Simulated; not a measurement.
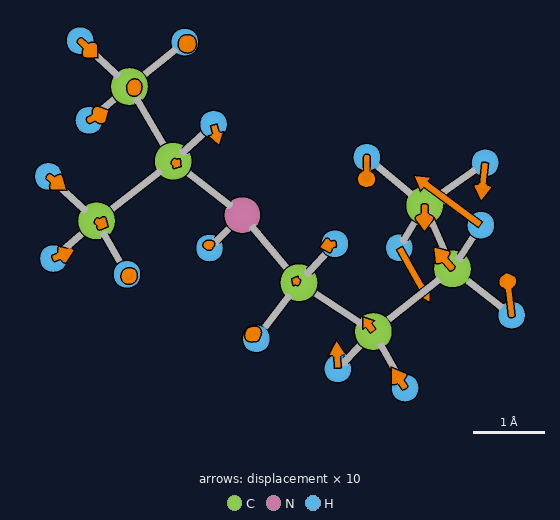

A relaxation of C7H17N. The starting structure is drawn; orange arrows show the displacements, 10 times their true length. The two geometries are superimposed by the best rigid fit.

A ball-and-stick model, seen from a free direction.

The start comes from PBE-D4/def2-SVP.

The calculation used RKS PBE0-D4/def2-TZVP.

Input
```yaml
crystal:
  periodic: [false, false, false]
  atoms:
    - {symbol: C, position_ang: [0.777251, 2.594505, 0.927743]}
    - {symbol: C, position_ang: [2.022101, 1.788185, 0.543879]}
    - {symbol: C, position_ang: [1.857097, 0.859962, -0.671081]}
    - {symbol: C, position_ang: [1.064389, -0.432327, -0.441365]}
    - {symbol: N, position_ang: [-0.338825, -0.195620, -0.133764]}
    - {symbol: C, position_ang: [-1.151877, -1.373773, 0.177039]}
    - {symbol: C, position_ang: [-1.258137, -2.405767, -0.962566]}
    - {symbol: C, position_ang: [-2.538540, -0.910916, 0.631925]}
    - {symbol: H, position_ang: [0.972696, 3.248667, 1.802481]}
    - {symbol: H, position_ang: [0.455538, 3.250078, 0.089152]}
    - {symbol: H, position_ang: [-0.066736, 1.918330, 1.164973]}
    - {symbol: H, position_ang: [2.860757, 2.488697, 0.334268]}
    - {symbol: H, position_ang: [2.355561, 1.177519, 1.414118]}
    - {symbol: H, position_ang: [2.863281, 0.560873, -1.036293]}
    - {symbol: H, position_ang: [1.396106, 1.426393, -1.514166]}
    - {symbol: H, position_ang: [1.222915, -1.096982, -1.332143]}
    - {symbol: H, position_ang: [1.509618, -0.981017, 0.420587]}
    - {symbol: H, position_ang: [-0.780815, 0.338157, -0.895506]}
    - {symbol: H, position_ang: [-0.653291, -1.872803, 1.041597]}
    - {symbol: H, position_ang: [-1.847932, -3.292028, -0.649817]}
    - {symbol: H, position_ang: [-0.262585, -2.769217, -1.287741]}
    - {symbol: H, position_ang: [-1.763137, -1.959517, -1.847189]}
    - {symbol: H, position_ang: [-2.457258, -0.198408, 1.476612]}
    - {symbol: H, position_ang: [-3.069563, -0.395795, -0.198695]}
    - {symbol: H, position_ang: [-3.168623, -1.767193, 0.945941]}
basis:
  gaussian: {orbitals: def2-TZVP}
hamiltonian: {xc: pbe0, dispersion: d4}
relax: {f_tol: 0.005, max_steps: 150}
```

Run as
```bash
dft run in.yaml --threads 4 --pin off --events-out ev --progress --plain --max-ram 66560MiB --backend cuda --devices 0, --max-vram 37GiB
```

> Which element moves most?

Hydrogen: up to 0.12 Å, against 0.05 Å for carbon.

> What happened in the run?

The largest move after the best rigid fit is that of H13, 0.12 Å. Largest moves by element: H 0.12 Å, C 0.05 Å, N 0.01 Å. Some distances before and after: C1–H10 1.112 → 1.095 Å, C2–H12 1.113 → 1.096 Å, C3–H15 1.115 → 1.098 Å, N5–H18 1.030 → 1.015 Å. Over 9 geometry steps the energy falls by 9.88 kJ/mol. Largest force component: 0.47 eV/Å at the start, 0.0026 eV/Å at the end. The forces were under the threshold at step 4 (counted from 0), but the run went on from there. The run took about 24 s of wall time on a shared GPU.

Hardware used: one NVIDIA H100 GPU, with 4 threads of AMD EPYC 7R13. The host and GPU were shared, and the program was a development build.
